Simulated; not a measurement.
# Calculations on CH5Ga and related structures

## 1. Relaxation

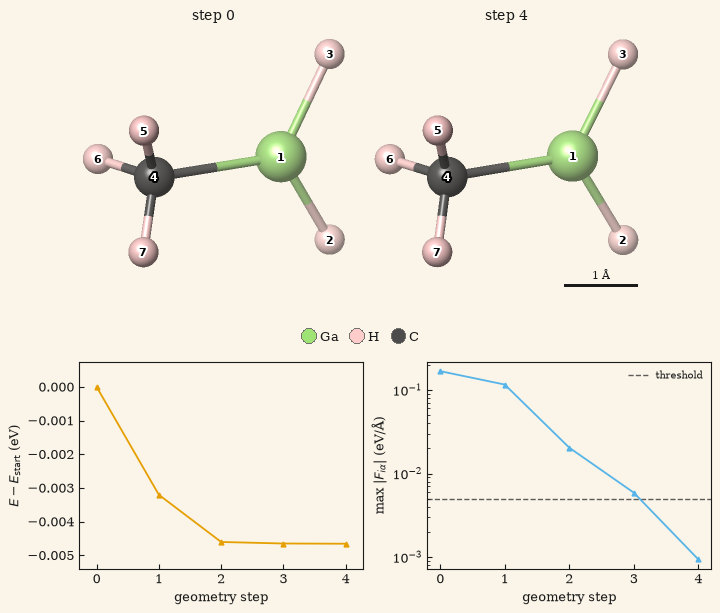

First and last geometry of a relaxation of CH5Ga, with the history of the run. Style: ball-and-stick. Shown at a tilt.

It is one of the separated products of a reaction.

Level of theory: RKS PBE0-D4/def2-TZVP.

Input file:
```yaml
crystal:
  periodic: [false, false, false]
  atoms:
    - {symbol: Ga, position_ang: [-0.879505, 0.228625, -0.243265]}
    - {symbol: H, position_ang: [-1.349753, -0.172440, -1.690525]}
    - {symbol: H, position_ang: [-1.497322, 1.511359, 0.427253]}
    - {symbol: C, position_ang: [0.317905, -0.955038, 0.782605]}
    - {symbol: H, position_ang: [0.905427, -0.405953, 1.520289]}
    - {symbol: H, position_ang: [-0.297468, -1.677779, 1.328460]}
    - {symbol: H, position_ang: [0.989737, -1.521768, 0.135978]}
basis:
  gaussian: {orbitals: def2-TZVP}
hamiltonian: {xc: pbe0, dispersion: d4}
relax: {f_tol: 0.005, max_steps: 200}
```

What do the curves and the structures tell?

Answer. It converged. The largest move after the best rigid fit is that of Ga1, 0.033 Å. Largest moves by element: Ga 0.033 Å, H 0.019 Å, C 0.006 Å. Near-neighbour distances that change, for instance: Ga1–C4 1.972 → 1.966 Å. After 4 geometry steps the energy has fallen by 0.005 eV. The largest force component goes from 0.17 to 0.00094 eV/Å. The run took about 14 core-seconds on a shared host.

```tsv
step	E − E(0), eV	largest force component, eV/Å
0	0.0000	0.1678
1	-0.0032	0.1160
2	-0.0046	0.0204
3	-0.0047	0.0059
4	-0.0047	0.0009
```

## 2. Relaxation

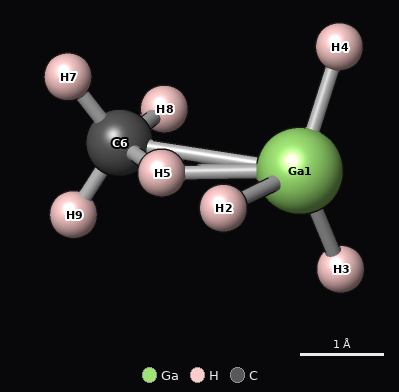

CH7Ga (started from a transition state, displaced along its imaginary mode), before the relaxation. The picture is a ball-and-stick view, seen at a tilt.

These are results of RKS PBE0-D4/def2-TZVP, not measurements.

The input:
```yaml
crystal:
  periodic: [false, false, false]
  atoms:
    - {symbol: Ga, position_ang: [-0.869259, 0.743746, -0.658042]}
    - {symbol: H, position_ang: [0.523368, 1.351100, -1.029171]}
    - {symbol: H, position_ang: [-1.401146, -0.291316, -1.718049]}
    - {symbol: H, position_ang: [-1.587062, 1.483609, 0.544110]}
    - {symbol: H, position_ang: [0.652238, 0.254790, -0.146939]}
    - {symbol: C, position_ang: [0.634044, -0.665953, 0.573664]}
    - {symbol: H, position_ang: [1.160481, -0.271393, 1.431717]}
    - {symbol: H, position_ang: [-0.302472, -1.175417, 0.972472]}
    - {symbol: H, position_ang: [1.189809, -1.429166, 0.030138]}
basis:
  gaussian: {orbitals: def2-TZVP}
hamiltonian: {xc: pbe0, dispersion: d4}
relax: {f_tol: 0.005, max_steps: 200}
```

Question: Predict the outcome.

Answer: The atom that moves furthest after the best rigid fit is H2 (0.74 Å). By element the largest moves are H 0.74 Å, Ga 0.33 Å, C 0.26 Å. Near-neighbour distances that change, for instance: Ga1–H5 1.678 → 2.481 Å, Ga1–C6 2.401 → 2.978 Å, H5–C6 1.169 → 1.095 Å, C6–H8 1.138 → 1.092 Å. Bonds break, among them: Ga1–H5 (1.68 → 2.48 Å). Bond angles that change, for instance: H5–C6–H8 125.5° → 112.6°, H3–Ga1–H4 131.7° → 120.1°, H5–C6–H7 101.2° → 108.1°. Over 8 accepted moves (9 points after the start) the energy falls by 88.7 kJ/mol. Largest force component: 1.5 eV/Å at the start, 0.001 eV/Å at the end. The line search rejected the trial step at point 6 of the run, counted from 0.

The structure at the end:

```xyz
9

Ga   -1.0115    0.9782   -0.8472
H     0.1543    1.8468   -1.4393
H    -1.5473   -0.2590   -1.6486
H    -1.7211    1.4248    0.4784
H     1.1055    0.0359    0.0382
C     0.8200   -0.7969    0.6895
H     1.2141   -0.5989    1.6850
H    -0.2629   -0.9200    0.7617
H     1.2490   -1.7109    0.2823
```

The end point in the same view:

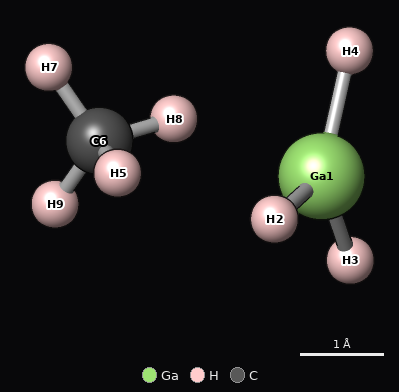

## 3. Reaction

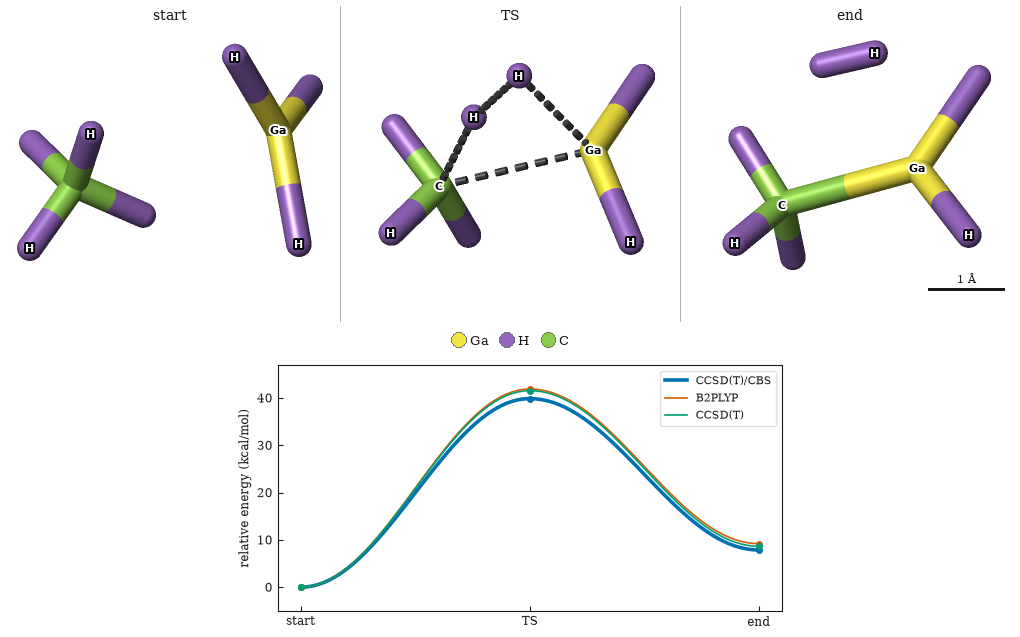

A reaction step of CH₇Ga, with its energy diagram. The picture is a stick view, seen at a tilt. Dashed sticks mark bonds that form or break.

Stationary points at PBE0-D4/def2-TZVP, single-point energies with CCSD(T)/CBS, B2PLYP, CCSD(T) (def2-TZVPP where no basis is named). The energies are electronic, without zero-point or thermal terms, and both ends are the relaxed geometries reached downhill from the saddle, with any fragments still in contact. CCSD(T)/CBS stands for a frozen-core estimate: MP2 correlation extrapolated from def2-TZVPP and def2-QZVPP, CCSD(T) minus MP2 from the smaller set.

> What happens, and what does it cost?

Counted by bonded pieces, the start holds CH₄ + GaH₃ and the end holds CH₅Ga + H₂. From the start over the saddle to the end, bonds form: C–Ga (2.98 → 2.20 → 1.97 Å), H–H (2.52 → 1.07 → 0.75 Å). Bonds break: Ga–H (1.57 → 1.75 → 2.40 Å), C–H (1.10 → 1.50 → 2.94 Å). The saddle has one imaginary mode, 1425i cm⁻¹. The end the start keeps a soft imaginary mode of 41i cm⁻¹, so it isn't quite a minimum. The end the end keeps a soft imaginary mode of 95i cm⁻¹, so it isn't quite a minimum. With CCSD(T)/CBS the barrier is 39.9 kcal/mol from the start and 32.0 kcal/mol from the end, and the end lies 7.9 kcal/mol above the start.

```
      level  barrier from the start (kcal/mol)  barrier from the end (kcal/mol)  the end less the start (kcal/mol)
CCSD(T)/CBS                               39.9                             32.0                                7.9
     B2PLYP                               41.9                             32.7                                9.2
    CCSD(T)                               41.5                             32.9                                8.7
```

Limits of the set-up: the start holds two separate molecules, 2.5 Å apart at their closest, whose relative position is a soft coordinate.
